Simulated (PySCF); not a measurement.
# Run report: C₇H₁₆O₂S, NMR shielding calculation

System: C₇H₁₆O₂S.
Method: GIAO PBE0/6-31G* NMR shielding, non-relativistic, gas phase (PySCF 2.14.0).

The geometry comes from this level: GFN2-xTB. Figures and captions count atoms from 1; the log counts them from 0 in places.

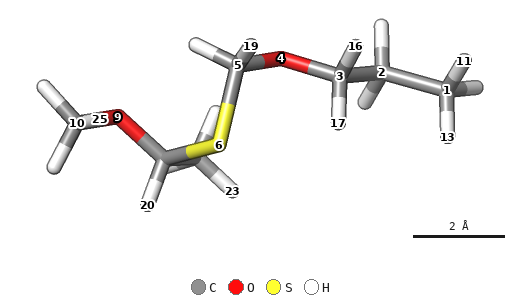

Fig. 1: The structure (stick view, seen at a tilt; atoms are numbered from 1 in the order of the input). Bond lengths as drawn: C–C 1.52 Å, C–H 1.09 to 1.10 Å, C–O 1.38 to 1.42 Å and C–S 1.84 to 1.86 Å.

## Key numbers

| quantity | value |
| --- | --- |
| outcome | converged |
| total energy | −824.330407 hartree |
| HOMO | −6.45 eV |
| LUMO | 1.45 eV |
| dipole moment | 0.30 D |
| isotropic shielding, C | 113.1 to 184.9 ppm |
| isotropic shielding, O | 276.8 to 298.9 ppm |
| isotropic shielding, S | 515.1 ppm |
| isotropic shielding, H | 26.7 to 31.6 ppm |
| hardware | 1 CPU thread, shared host |
| wall time | 38 s |
| peak memory | 0.89 GiB |

## Input
```
{"job": {"xc": "PBE0", "basis": "6-31G*", "kind": "nmr", "pop": true}, "charge": 0, "multiplicity": 1}
C      4.154745    -0.162497     0.739091
C      2.910986    -0.634401    -0.001411
C      1.905607     0.495728    -0.176287
O      0.781076     0.000838    -0.881225
C     -0.256617     0.901379    -0.992552
S     -1.125498     1.246246     0.589151
C     -2.273213    -0.215397     0.609471
C     -1.486163    -1.500739     0.775502
O     -3.020469    -0.270092    -0.556219
C     -4.011938     0.724708    -0.664330
H      4.648158     0.636005     0.189461
H      4.857265    -0.983282     0.857553
H      3.892144     0.212539     1.725735
H      3.180364    -1.016751    -0.987153
H      2.430528    -1.444234     0.549897
H      2.352651     1.330287    -0.738003
H      1.583025     0.877449     0.802929
H     -1.001431     0.469347    -1.663008
H      0.075251     1.881922    -1.356087
H     -2.908239    -0.018927     1.485455
H     -0.811798    -1.635437    -0.066247
H     -2.173048    -2.343147     0.815353
H     -0.908874    -1.458832     1.694956
H     -4.744554     0.634492     0.145677
H     -3.569671     1.726199    -0.630931
H     -4.501335     0.569209    -1.623269
```

The first line tells a small driver script what to run in PySCF; the rest is the geometry in Å.

Launch command:
```bash
OMP_NUM_THREADS=1 python <driver script> task.json out
```

## Log
```
coarse grid: 21320 points
cycle   1  E = -824.3082150628  dE =  1.072e+00  |g| = 7.534e-01  |ddm| = 4.468e+00
cycle   2  E = -824.2115956535  dE =  9.662e-02  |g| = 1.051e+00  |ddm| = 1.623e+00
cycle   3  E = -824.4248025894  dE = -2.132e-01  |g| = 1.247e-01  |ddm| = 1.024e+00
cycle   4  E = -824.4281303657  dE = -3.328e-03  |g| = 3.803e-02  |ddm| = 1.719e-01
cycle   5  E = -824.4284830193  dE = -3.527e-04  |g| = 9.184e-03  |ddm| = 4.564e-02
cycle   6  E = -824.4285020799  dE = -1.906e-05  |g| = 2.926e-03  |ddm| = 1.157e-02
cycle   7  E = -824.4285041608  dE = -2.081e-06  |g| = 4.924e-04  |ddm| = 3.641e-03
final grid: 198576 points
cycle   8  E = -824.3303577349  dE = -3.377e-05  |g| = 1.453e-02  |ddm| = 3.156e-02
cycle   9  E = -824.3303297596  dE =  2.798e-05  |g| = 1.881e-02  |ddm| = 2.723e-02
cycle  10  E = -824.3304063962  dE = -7.664e-05  |g| = 1.559e-03  |ddm| = 1.506e-02
cycle  11  E = -824.3304069179  dE = -5.217e-07  |g| = 2.212e-04  |ddm| = 1.656e-03
cycle  12  E = -824.3304069278  dE = -9.945e-09  |g| = 9.866e-05  |ddm| = 4.170e-04
cycle  13  E = -824.3304069303  dE = -2.465e-09  |g| = 2.626e-05  |ddm| = 1.384e-04
cycle  14  E = -824.3304069305  dE = -1.619e-10  |g| = 4.352e-06  |ddm| = 2.830e-05
```

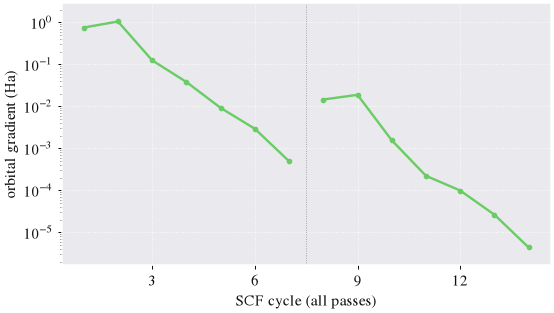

Fig. 2: Convergence of the self-consistent field: orbital gradient against the SCF cycle. The dotted line marks the change from a coarse to the final integration grid. The first 7 cycles use a coarse grid, the final grid takes over at cycle 8, and the field converges after 14 cycles in all.

```
converged SCF energy = -824.3304069305

GIAO shielding tensors (ppm)
atom      isotropic    diamagn.    paramagn.     s11        s22        s33       span
  0 C      184.927     245.047     -60.120    178.463    179.543    196.775     18.312
  1 C      171.589     246.961     -75.372    157.546    174.018    183.201     25.655
  2 C      128.069     243.831    -115.762     92.160    119.783    172.264     80.104
  3 O      276.795     394.709    -117.914    252.159    273.511    304.716     52.557
  4 C      126.403     247.985    -121.582     82.899    121.984    174.326     91.426
  5 S      515.076    1058.216    -543.140    374.308    448.517    722.402    348.094
  6 C      113.056     245.841    -132.786     82.084    109.517    147.566     65.481
  7 C      170.189     251.532     -81.343    148.431    171.186    190.950     42.519
  8 O      298.934     394.077     -95.143    277.929    300.888    317.987     40.058
  9 C      142.067     243.410    -101.344    110.301    123.503    192.396     82.096
 10 H       31.601      28.256       3.345     27.293     29.811     37.700     10.407
 11 H       31.276      27.594       3.681     26.779     28.743     38.304     11.525
 12 H       31.543      28.546       2.998     26.983     30.500     37.147     10.164
 13 H       30.578      31.432      -0.854     25.709     30.678     35.347      9.638
 14 H       30.685      31.761      -1.075     25.694     31.396     34.965      9.271
 15 H       29.334      31.703      -2.368     25.065     29.405     33.533      8.468
 16 H       28.172      31.368      -3.196     23.197     28.614     32.704      9.507
 17 H       26.736      31.330      -4.594     20.756     28.849     30.602      9.846
 18 H       28.113      31.023      -2.910     21.095     29.019     34.224     13.128
 19 H       27.822      31.792      -3.969     24.895     26.328     32.244      7.349
 20 H       30.019      32.311      -2.292     24.967     31.427     33.662      8.696
 21 H       30.977      30.933       0.044     25.944     28.909     38.078     12.135
 22 H       31.073      31.820      -0.747     27.033     29.973     36.214      9.181
 23 H       29.435      28.119       1.316     25.363     26.720     36.222     10.859
 24 H       28.480      28.406       0.074     23.799     28.042     33.599      9.800
 25 H       28.913      28.466       0.447     24.781     26.471     35.488     10.707
```

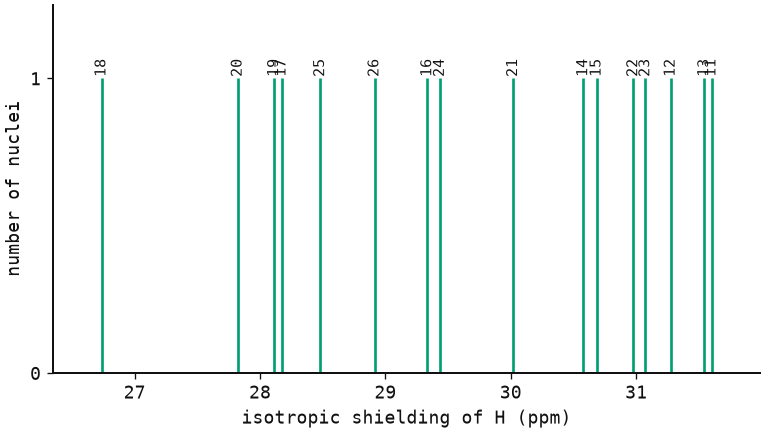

Fig. 3: Isotropic shieldings of the hydrogen nuclei in this fixed geometry, labelled by atom number; shielding grows to the right, so chemical shift grows to the left. The least shielded is H18 (26.7 ppm), the most shielded H11 (31.6 ppm).

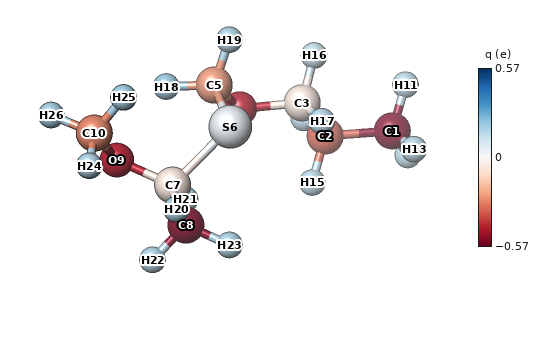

Fig. 4: Mulliken charges, as the colour of each atom (ball-and-stick view, seen at a tilt; atoms are numbered from 1 in the order of the input). By element: C −0.54 to −0.06, O −0.46 to −0.45, S +0.04 and H +0.15 to +0.23 e.

Hardware used: one thread of Arm Neoverse V1. The machine was shared with other jobs.
